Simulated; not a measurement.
**SiO2 (P3_121): V_O (F centre), q = 0**

How does the lattice of SiO2 (P3_121) respond to V_O (F centre) at charge 0, and which states lie at the filling edge? The model is a cell of 36 host atoms with 1 O taken out.

Calculated with an electronic-structure code; plane-wave PAW DFT, PBE; relaxation and single points of a defect supercell.

## (1) The structure

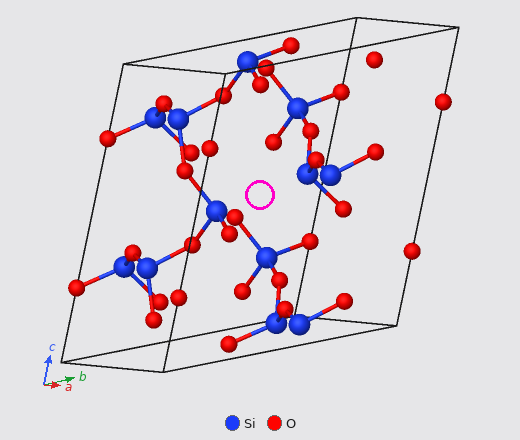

The cell as given, slightly off an axis (silicon blue, oxygen red). A ring marks the centre wherever it is empty. Bonds to atoms that aren't drawn are left out. Some periodic images of atoms are drawn too.

The cell holds 35 atoms: 12 Si and 23 O. Cell: a = 7.454 Å, b = 7.454 Å, c = 10.042 Å, α = 70.3°, β = 70.3°, γ = 71.4°. It derives from SiO2 (space group P3_121). Nearest the centre at fractional (0.477, 0.318, 0.469): Si4 at 1.63 Å, Si23 at 1.63 Å, O9 at 2.63 Å, O8 at 2.65 Å, O28 at 2.65 Å, O12 at 2.65 Å, O35 at 2.68 Å, O33 at 2.68 Å.

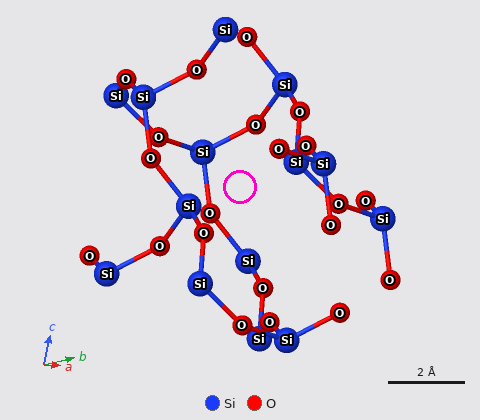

The atoms within 5 Å of the centre. A ring marks the centre wherever it is empty.

As a file:

```xyz
35
Lattice="-2.5105 4.3483 5.5095 5.0210 0.0000 5.5095 5.0210 8.6967 0.0000" Properties=species:S:1:pos:R:3 pbc="T T T"
Si    4.9035    4.3483    7.3460
Si   -0.1176    4.3483    7.3460
Si    3.8245    2.0724    3.6730
Si    1.3140    6.4207    3.6730
Si    1.3140    2.2760    0.0000
Si    1.3140    2.2760    5.5095
O     1.4394    1.1116    1.1312
O     3.9499    5.4599    6.6407
O     0.8281    5.0391    2.9677
O     0.8281    5.0391    8.4772
O     2.7535    2.5460    4.8042
O     0.2430    6.8943    4.8042
O     2.7535    6.1507    9.8878
O     3.9499    3.2367    2.5418
O     3.9499    3.2367    8.0513
O     5.8492    3.6576    6.2148
O     0.8281    3.6576    6.2148
Si    7.4140    8.6967    7.3460
Si    2.3930    8.6967    7.3460
Si    6.3351    6.4207    3.6730
Si    3.8245   10.7690    3.6730
Si    3.8245    6.6243    0.0000
Si    3.8245    6.6243    5.5095
O     3.9499    5.4599    1.1312
O     6.4605    9.8083    6.6407
O     3.3386    9.3875    2.9677
O     3.3386    9.3875    8.4772
O     5.2640    6.8943    4.8042
O     2.7535   11.2426    4.8042
O     5.2640   10.4991    4.3783
O     5.2640   10.4991    9.8878
O     6.4605    7.5851    2.5418
O     6.4605    7.5851    8.0513
O     8.3597    8.0059    6.2148
O     3.3386    8.0059    6.2148
```

Known beforehand: the electronic dielectric constant, (2.43, 2.43, 2.45), and the static one, (4.56, 4.56, 4.79), from a response run on this crystal (DFPT, PBE) at that run's own cell.

The cell's shortest repeat is 7.5 Å.

## (2) Relaxing the atoms, PBE

Each atom starts 0.05 Å or so off its site in a random direction. Forces are taken at the zone centre alone.

q0.relax_smeared/input.yaml reads:

```yaml
crystal:
  lattice:
    - [-2.51051371, 4.3483373, 5.50947604]
    - [5.02102743, 0.0, 5.50947604]
    - [2.51051371, 4.3483373, 0.0]
  atoms:
    - { symbol: Si, position: [0.428373, 0.90496033, 0.571627] }
    - { symbol: Si, position: [0.928373, 0.40496033, 0.071627] }
    - { symbol: Si, position: [0.071627, 0.59503967, 0.40496033] }
    - { symbol: Si, position: [0.571627, 0.09503967, 0.90496033] }
    - { symbol: Si, position: [0.0, 0.0, 0.52341267] }
    - { symbol: Si, position: [0.5, 0.5, 0.02341267] }
    - { symbol: O, position: [0.02322688, 0.18208918, 0.23240853] }
    - { symbol: O, position: [0.52322688, 0.68208918, 0.73240853] }
    - { symbol: O, position: [0.47657355, 0.06207584, 0.68228875] }
    - { symbol: O, position: [0.97657355, 0.56207584, 0.18228875] }
    - { symbol: O, position: [0.30817366, 0.56380907, 0.27732863] }
    - { symbol: O, position: [0.80817366, 0.06380907, 0.77732863] }
    - { symbol: O, position: [0.47677312, 0.31791082, 0.93772459] }
    - { symbol: O, position: [0.97677312, 0.81791082, 0.43772459] }
    - { symbol: O, position: [0.02342645, 0.43792416, 0.72093815] }
    - { symbol: O, position: [0.52342645, 0.93792416, 0.22093815] }
    - { symbol: O, position: [0.19182634, 0.93619093, 0.64931135] }
    - { symbol: O, position: [0.69182634, 0.43619093, 0.14931135] }
  supercell: [1, 1, 2]
  defects: [{ vacancy: 12 }]
basis:
  ecutwfc: 420
  xc_grid: 2
hamiltonian:
  xc: pbe
kpoints:
  mp_grid: { grid: [1, 1, 1] }
scf:
  occupations: { method: fermi_dirac, width: 0.01 }
  max_iter: 60
output:
  forces: true
  charged_corrections: { epsilon: [2.43, 2.43, 2.45], static_epsilon: [4.56, 4.56, 4.79] }
relax:
  f_tol: 0.01
  max_steps: 80
  random_displacement: { amplitude: 0.05, seed: 7 }
checkpoint:
  write: "../q0.relax_smeared.run"
  compress: false
  write_wavefunctions: true
  write_every: 100000
```

The run is started by

```bash
$ dft run input.yaml --threads 4 --pin off --max-ram 7536MiB --backend cpu --events-out ev --progress --plain --runs-dir out
```

Numbers of over 12 decimals in the logs are rounded to 6 here.

The program printed:

```text
[... repeated set-up lines and file paths are left out, and long positions are rounded to six places ...]
Engine: dft, x86_64-unknown-linux-gnu
Pseudopotentials: kind: paw
Pseudopotential: Si, paw, valence charge 4, recommended cutoff 420 eV (normal), Si.paw
Pseudopotential: O, paw, valence charge 6, recommended cutoff 420 eV (normal), O.paw
Functional definition: PBE
  parameter kappa = 0.804
  parameter beta = 0.066725
  exchange = pbe_x(kappa = kappa, mu = beta*pi^2/3)
  correlation = pbe_c(beta = beta)
Crystal: 35 atoms, lattice volume = 481.156 Å³
Basis set: ecut = 420 eV, 9407 PW (Γ), exchange–correlation on 100×100×144 points (8 copies of the dense FFT grid, shifted against one another)
Bands: 128, of which v1, the nominal top of the filled ones, is band 93 counted from 1 (92 counted from 0)
Symmetry: 1 space group operations
k-points: 1
Non-local potential: Si, projectors of the file, l = 0: 2, l = 1: 2, l = 2: 2
Non-local potential: O, projectors of the file, l = 0: 2, l = 1: 2, l = 2: 1
PAW form: soft (Blöchl's): semilocal exchange-correlation on the pseudo side does not see the compensation charge
PAW one-centre angular grid: Si, 110 points (default); XC on 64 Gauss nodes
PAW one-centre angular grid: O, 110 points (default); XC on 64 Gauss nodes
Initial density: superposition of atomic densities (neutral atoms: chi_scale 0, normalization atom), corrected by the library's trained network
Initial wavefunctions: pseudopotential atomic-orbital guess
Functional: x = pbe(κ = 0.804, μ = 0.219515), c = pbe(β = 0.066725)
SCF iter   1: F=—  HF=-20716.598852 eV  |F-HF|=—  |Δ(HF+E_count)|=         —  Δρ=2.53e-3  dr2=3.82e-2  ethr=1.77e-3  ⟨swp⟩=6.0  Hψ=618  notcnv=0  defer=15
preconditioner: auto → Resta (q_TF=auto, 2.329 Å⁻¹)  ε∞=3.0  [insulator: Δε(μ)=3.904 eV  Ē_g=16.373 eV  σ=0.010 eV  W_gap=1.00  n_scr=102 (ndim 8)  ℏωp=23.1 eV  f_vac=0.147  D(μ)=0.00/eV (n_scr^D=0)  ε∞_Penn≈3.0]
SCF iter   2: F=—  HF=-20716.599873 eV  |F-HF|=—  |Δ(HF+E_count)|=   1.02e-3  Δρ=1.22e-3  dr2=9.06e-3  ethr=2.05e-5  ⟨swp⟩=3.0  Hψ=207  notcnv=0  defer=30
SCF iter   3: F=—  HF=-20716.601526 eV  |F-HF|=—  |Δ(HF+E_count)|=   1.65e-3  Δρ=5.29e-4  dr2=1.86e-3  ethr=4.87e-6  ⟨swp⟩=3.0  Hψ=177  notcnv=0  defer=30
SCF iter   4: F=—  HF=-20716.602643 eV  |F-HF|=—  |Δ(HF+E_count)|=   1.12e-3  Δρ=1.62e-4  dr2=1.51e-4  ethr=1.00e-6  ⟨swp⟩=2.0  Hψ=165  notcnv=0  defer=30
SCF iter   5: F=—  HF=-20716.602718 eV  |F-HF|=—  |Δ(HF+E_count)|=   7.41e-5  Δρ=8.42e-5  dr2=2.71e-5  ethr=8.09e-8  ⟨swp⟩=2.0  Hψ=172  notcnv=0  defer=30
SCF iter   6: F=—  HF=-20716.602723 eV  |F-HF|=—  |Δ(HF+E_count)|=   5.05e-6  Δρ=2.61e-5  dr2=2.92e-6  ethr=1.46e-8  ⟨swp⟩=2.0  Hψ=198  notcnv=0  defer=30
SCF iter   7: F=-20716.602724 eV  HF=-20716.602724 eV  |F-HF|=2.62e-7  |Δ(HF+E_count)|=   1.55e-6  Δρ=6.43e-6  dr2=2.59e-7  ethr=1.34e-9  ⟨swp⟩=4.0  Hψ=387  notcnv=0
SCF 1 converged in 7 iterations: F = -20716.602724 eV  dr2 = 2.59e-7
  greatest PAW one-centre occupation: 0.866 electrons in one spin orbital (limit 2), on the O atom at site 11 (counted from 0), in its partial waves of l = 0
relax step   1: F+E_penalty+E_count = -20716.60272438 eV  Δ(F+E_penalty+E_count) = +0.000e0 eV  max|allowed force component| = 3.772e0 eV/Å  Δτ_max = 0.0000 Å  (7 SCF iters, dr2 threshold 2.50e-6 eV, accepted)
[... the SCF cycles and remarks between the steps are left out from here to the last step ...]
relax step   2: F+E_penalty+E_count = -20717.75999180 eV  Δ(F+E_penalty+E_count) = -1.157e0 eV  max|allowed force component| = 2.273e0 eV/Å  Δτ_max = 0.1929 Å  (6 SCF iters, dr2 threshold 1.00e-4 eV, accepted)
relax step   3: F+E_penalty+E_count = -20718.37088318 eV  Δ(F+E_penalty+E_count) = -6.109e-1 eV  max|allowed force component| = 9.100e-1 eV/Å  Δτ_max = 0.1984 Å  (6 SCF iters, dr2 threshold 1.00e-4 eV, accepted)
relax step   4: F+E_penalty+E_count = -20718.52793965 eV  Δ(F+E_penalty+E_count) = -1.571e-1 eV  max|allowed force component| = 2.702e-1 eV/Å  Δτ_max = 0.2000 Å  (6 SCF iters, dr2 threshold 1.00e-4 eV, accepted)
relax step   5: F+E_penalty+E_count = -20718.56414101 eV  Δ(F+E_penalty+E_count) = -3.620e-2 eV  max|allowed force component| = 2.900e-1 eV/Å  Δτ_max = 0.0743 Å  (6 SCF iters, dr2 threshold 6.44e-6 eV, accepted)
relax step   6: F+E_penalty+E_count = -20718.58102142 eV  Δ(F+E_penalty+E_count) = -1.688e-2 eV  max|allowed force component| = 1.365e-1 eV/Å  Δτ_max = 0.0383 Å  (5 SCF iters, dr2 threshold 7.41e-6 eV, accepted)
relax step   7: F+E_penalty+E_count = -20718.59517951 eV  Δ(F+E_penalty+E_count) = -1.416e-2 eV  max|allowed force component| = 9.777e-2 eV/Å  Δτ_max = 0.2000 Å  (7 SCF iters, dr2 threshold 4.13e-6 eV, accepted)
relax step   8: F+E_penalty+E_count = -20718.60421875 eV  Δ(F+E_penalty+E_count) = -9.039e-3 eV  max|allowed force component| = 2.656e-2 eV/Å  Δτ_max = 0.0376 Å  (6 SCF iters, dr2 threshold 2.12e-6 eV, accepted)
SCF iter   1: F=—  HF=-20718.604076 eV  |F-HF|=—  |Δ(HF+E_count)|=         —  Δρ=6.41e-4  dr2=1.26e-3  ethr=7.01e-6  ⟨swp⟩=6.0  Hψ=362  notcnv=0  defer=31
SCF iter   2: F=—  HF=-20718.603792 eV  |F-HF|=—  |Δ(HF+E_count)|=   2.84e-4  Δρ=3.44e-4  dr2=3.69e-4  ethr=6.80e-7  ⟨swp⟩=1.0  Hψ=148  notcnv=0  defer=31
SCF iter   3: F=—  HF=-20718.603731 eV  |F-HF|=—  |Δ(HF+E_count)|=   6.06e-5  Δρ=8.38e-5  dr2=2.12e-5  ethr=1.98e-7  ⟨swp⟩=2.0  Hψ=168  notcnv=0  defer=31
SCF iter   4: F=—  HF=-20718.604493 eV  |F-HF|=—  |Δ(HF+E_count)|=   7.61e-4  Δρ=2.75e-5  dr2=1.91e-6  ethr=1.14e-8  ⟨swp⟩=2.0  Hψ=190  notcnv=0  defer=31
SCF iter   5: F=—  HF=-20718.604494 eV  |F-HF|=—  |Δ(HF+E_count)|=   7.18e-7  Δρ=6.25e-6  dr2=1.81e-7  ethr=1.03e-9  ⟨swp⟩=2.0  Hψ=168  notcnv=0  defer=31
SCF iter   6: F=-20718.604494 eV  HF=-20718.604494 eV  |F-HF|=5.64e-9  |Δ(HF+E_count)|=   4.53e-8  Δρ=2.85e-6  dr2=3.19e-8  ethr=5.38e-11  ⟨swp⟩=4.0  Hψ=388  notcnv=0
SCF 9 converged in 6 iterations: F = -20718.604494 eV  dr2 = 3.19e-8
relax step   9: F+E_penalty+E_count = -20718.60449367 eV  Δ(F+E_penalty+E_count) = -2.749e-4 eV  max|allowed force component| = 4.420e-3 eV/Å  Δτ_max = 0.0071 Å  (6 SCF iters, accepted)
NSCF: frozen V_eff on 1 k-points
the band table was solved once a step of the walk had ended and its energy, with any forces and stress, was formed, with the checks that follow a solve (700 applications of the Hamiltonian). They found nothing against the state; [...]
SCF converged after 6 iterations
Free energy (F): -20718.604494 eV
Harris-Foulkes:  -20718.604494 eV  (|F-HF|=5.64e-9)
Internal energy: -20718.604494 eV  (E = F + TS)
E sigma→0 (E₀):  -20718.604494 eV
Fermi energy:    5.031158 eV
--- Per-component energies (eV) ---
  E_band       = -900.546963
  E_kinetic    = 4632.485873
  E_local      = -12016.885160  (includes V_loc(G=0)·N_el)
  E_nonlocal   = 1389.321887
  E_hartree    = 4358.262871
  E_xc         = -2370.575241
  E_vxc        = -2742.156840  (∫ρ·V_xc dr)
  E_paw        = -9813.634227  (= ΣΔE_a)
  E_vpaw       = -879.902717  (= ΣTr[D̂ρ^β])
  E_aug_tail   = 0.059666  (compensation charges beyond the density's cutoff)
  E_ewald      = -6897.640163
  E_smearing   = -0.000000  (= −TS)
  E_closure    = 0.000000  (closes the sum)
  Σ components = -20718.604494   (vs F -20718.604494, Δ=0.00e0)
--- Forces (eV/Å), atoms counted from 1 ---
  atom   1  Si     0.00170489     0.00227116    -0.00066882
  atom   2  Si    -0.00259279    -0.00120282     0.00111833
  atom   3  Si     0.00257105     0.00109883    -0.00114371
  atom   4  Si    -0.00011515     0.00066365     0.00243452
  atom   5  Si    -0.00165350    -0.00012731     0.00193803
  atom   6  Si     0.00070616     0.00137946    -0.00037644
  atom   7  O      0.00226960    -0.00010653    -0.00202524
  atom   8  O     -0.00037143    -0.00255239    -0.00035335
  atom   9  O     -0.00136953    -0.00093026    -0.00058031
  atom  10  O      0.00016313     0.00090164    -0.00070438
  atom  11  O     -0.00151450    -0.00042216     0.00284837
  atom  12  O      0.00169601    -0.00020900     0.00040842
  atom  13  O      0.00095990     0.00017471    -0.00035867
  atom  14  O     -0.00080050    -0.00257502    -0.00002247
  atom  15  O     -0.00081314    -0.00295439     0.00257408
  atom  16  O      0.00123658    -0.00015668     0.00154551
  atom  17  O      0.00043203     0.00096847    -0.00122671
  atom  18  Si     0.00059628    -0.00253820    -0.00006692
  atom  19  Si    -0.00136419     0.00100255     0.00041006
  atom  20  Si    -0.00442046    -0.00324399    -0.00088180
  atom  21  Si    -0.00019759    -0.00021891    -0.00027453
  atom  22  Si    -0.00020930    -0.00053989     0.00140393
  atom  23  Si     0.00018253    -0.00125213    -0.00162009
  atom  24  O     -0.00090832     0.00118655    -0.00064511
  atom  25  O     -0.00194841    -0.00010391    -0.00144302
  atom  26  O      0.00125433     0.00087437    -0.00196693
  atom  27  O      0.00147005    -0.00258642     0.00004244
  atom  28  O      0.00224580     0.00387829     0.00077559
  atom  29  O      0.00121947     0.00126074     0.00136658
  atom  30  O     -0.00179653     0.00041254     0.00082390
  atom  31  O     -0.00030526     0.00041542     0.00101134
  atom  32  O      0.00088983     0.00360504    -0.00323436
  atom  33  O     -0.00033723    -0.00070644    -0.00001961
  atom  34  O      0.00008234     0.00207501     0.00016182
  atom  35  O      0.00103556     0.00022439    -0.00125325
  max |Σ_I F_I| component: 3.36e-5 eV/Å
--- Band table (eV) ---
  k-point 0: bands = ["-17.3168", "-16.8859", "-16.8457", "-16.7115", [... 120 left out ...] "13.0237", "13.2083", "13.3829", "13.4012"]
--- Relaxed structure (9 steps of the walk, 9 accepted, 0 SCFs on fresh bases) ---
  F+E_penalty+E_count = -20718.60449367 eV   max|allowed force component| = 4.420e-3 eV/Å
  atoms:
    - { symbol: Si, position: [0.429272, 0.902815, 0.297615] }
    - { symbol: Si, position: [0.930255, 0.414718, 0.034018] }
    - { symbol: Si, position: [0.074160, 0.603032, 0.201065] }
    - { symbol: Si, position: [0.569459, 0.126029, 0.456440] }
    - { symbol: Si, position: [-0.000200, 0.009603, 0.260140] }
    - { symbol: Si, position: [0.504016, 0.511378, 0.011404] }
    - { symbol: O, position: [0.020673, 0.190485, 0.113841] }
    - { symbol: O, position: [0.509845, 0.667759, 0.365515] }
    - { symbol: O, position: [0.465115, 0.047801, 0.373386] }
    - { symbol: O, position: [0.987403, 0.570554, 0.084693] }
    - { symbol: O, position: [0.311612, 0.570481, 0.140590] }
    - { symbol: O, position: [0.807305, 0.080080, 0.384549] }
    - { symbol: O, position: [0.977770, 0.824162, 0.220512] }
    - { symbol: O, position: [0.022802, 0.444798, 0.358215] }
    - { symbol: O, position: [0.547205, 0.949614, 0.125856] }
    - { symbol: O, position: [0.194203, 0.945656, 0.319615] }
    - { symbol: O, position: [0.692637, 0.455196, 0.076522] }
    - { symbol: Si, position: [0.419253, 0.920982, 0.795812] }
    - { symbol: Si, position: [0.913676, 0.399776, 0.532430] }
    - { symbol: Si, position: [0.065072, 0.579777, 0.693507] }
    - { symbol: Si, position: [0.573238, 0.095230, 0.962068] }
    - { symbol: Si, position: [0.003357, -0.007283, 0.750544] }
    - { symbol: Si, position: [0.498394, 0.459085, 0.491363] }
    - { symbol: O, position: [0.022389, 0.180589, 0.609051] }
    - { symbol: O, position: [0.519643, 0.693147, 0.864737] }
    - { symbol: O, position: [0.435936, 0.063091, 0.880649] }
    - { symbol: O, position: [0.932677, 0.561012, 0.600570] }
    - { symbol: O, position: [0.295995, 0.501594, 0.618542] }
    - { symbol: O, position: [0.803335, 0.045910, 0.874887] }
    - { symbol: O, position: [0.496920, 0.322243, 0.969600] }
    - { symbol: O, position: [1.009148, 0.806980, 0.697832] }
    - { symbol: O, position: [0.017684, 0.441282, 0.859225] }
    - { symbol: O, position: [0.532640, 0.987772, 0.624792] }
    - { symbol: O, position: [0.189073, 0.938608, 0.817938] }
    - { symbol: O, position: [0.683465, 0.407515, 0.562485] }
```

Wall time 9.2 s (4 threads of Intel Xeon Platinum 8488C (Sapphire Rapids), shared host); peak memory 0.68 GiB.

Step by step:

```tsv
step	energy less that of the first step (eV)	largest force component (eV/Å)
1	0.0000	3.7722
2	-1.1573	2.2726
3	-1.7682	0.9100
4	-1.9252	0.2702
5	-1.9614	0.2900
6	-1.9783	0.1365
7	-1.9925	0.0978
8	-2.0015	0.0266
9	-2.0018	0.0044
```

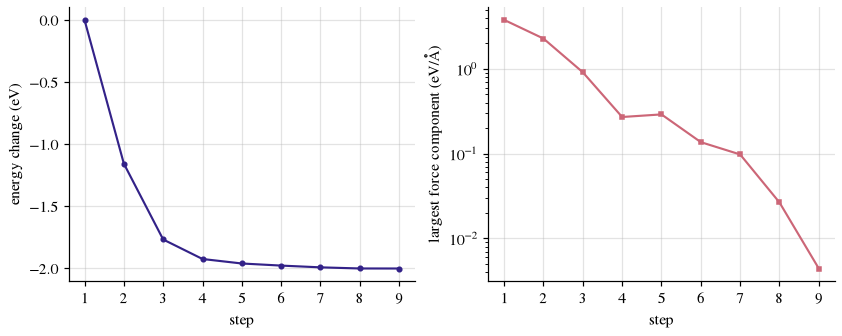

Energy and largest force along the relaxation.

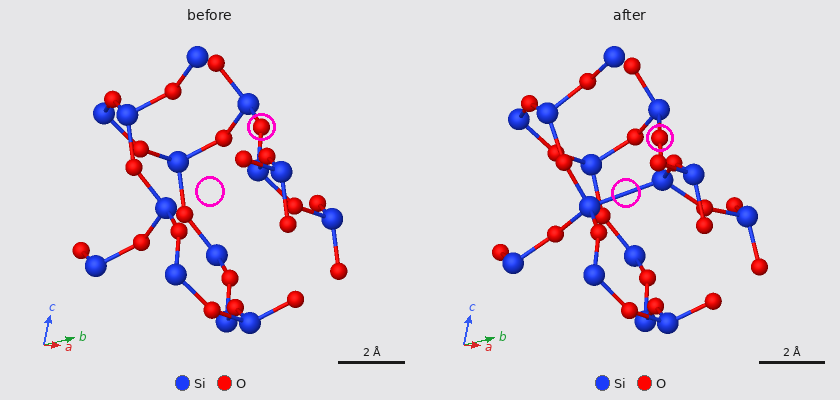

Before and after: the atoms that start within 5 Å of the centre. O28, which moves most, is ringed if it is among them. A ring with no atom in it marks the empty centre.

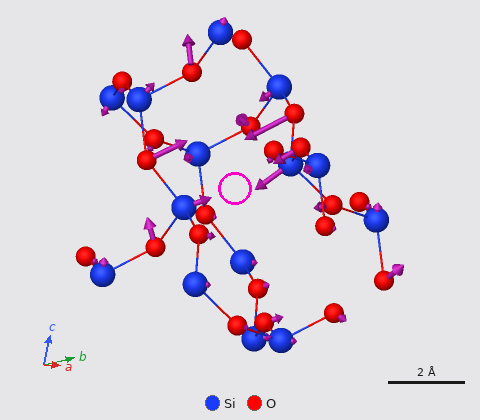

Displacements in the relaxation from the typed sites near the centre, exaggerated, the mean shift taken out; the longest in the cell stands for 0.60 Å. A ring marks the centre wherever it is empty.

The atoms that moved most (Å, from the sites as typed, ahead of the random displacement, the mean shift of all atoms taken out):

```tsv
atom	dx	dy	dz	length
O28	-0.392	-0.219	-0.404	0.604
O33	0.290	0.173	0.331	0.473
Si23	-0.312	-0.175	-0.228	0.425
O26	0.297	0.176	-0.212	0.405
O15	0.067	0.246	0.201	0.325
O35	-0.193	-0.134	-0.198	0.307
O27	0.143	-0.100	-0.242	0.298
O9	0.110	0.239	-0.136	0.296
```

Final coordinates:

```xyz
35
Lattice="-2.5105 4.3483 5.5095 5.0210 0.0000 5.5095 5.0210 8.6967 0.0000" Properties=species:S:1:pos:R:3 pbc="T T T"
Si    4.9497    4.4549    7.3391
Si   -0.0823    4.3409    7.4101
Si    3.8512    2.0711    3.7310
Si    1.4950    6.4457    3.8318
Si    1.3549    2.2615    0.0518
Si    1.3596    2.2908    5.5943
O     1.4761    1.0799    1.1634
O     3.9081    5.3957    6.4880
O     0.9471    5.2697    2.8259
O     0.8111    5.0301    8.5835
O     2.7880    2.5777    4.8599
O     0.3062    6.8547    4.8890
O     2.7906    6.1694    9.9277
O     3.9747    3.2144    2.5762
O     4.0262    3.4740    8.2467
O     5.8654    3.6240    6.2800
O     0.9309    3.6773    6.3240
Si    7.5675    8.7440    7.3840
Si    2.3868    8.6033    7.2364
Si    6.2298    6.3142    3.5528
Si    3.8696   10.8594    3.6829
Si    3.7235    6.5418   -0.0216
Si    3.5210    6.4404    5.2752
O     3.9086    5.3941    1.1183
O     6.5176    9.7799    6.6818
O     3.6441    9.5543    2.7494
O     3.4908    9.2786    8.2294
O     4.8811    6.6663    4.3943
O     2.6066   11.1018    4.6789
O     5.2389   10.5931    4.5132
O     5.0222   10.4569   10.0059
O     6.4855    7.5493    2.5287
O     6.7595    7.7497    8.3767
O     8.3450    7.9355    6.2129
O     3.1545    7.8637    6.0107
```

The largest force component ends at 0.0044 eV/Å, within the tolerance of 0.01 eV/Å. The energy fell by 2.00 eV, counted from the randomly displaced start.

Neighbours of the ideal centre at the end:

```tsv
atom	distance (Å)
Si23	1.216
Si4	1.403
O28	2.189
O35	2.400
O33	2.423
O8	2.521
O9	2.539
O12	2.597
```

Among the atoms that came to bonding distance: Si4–Si23 2.49 Å (from 3.12).

(Part 1 of 2 ends here.)

[Logs are printed without paths, hosts, clocks, repeated set-up lines and the standing remarks that a program may print on its own settings, such as how far it seeks lower states.]

[Hosts, paths, dates, database ids (printed as entryN), source tags and the programs' standing remarks are cut or masked in the printed files.]

[A defect's name tells the site on which it was built; relaxed atoms can leave that site.]

[For some hosts the program warned that the k-mesh of the response run may be too coarse for force constants and the static dielectric constant; such warnings are not shown here.]
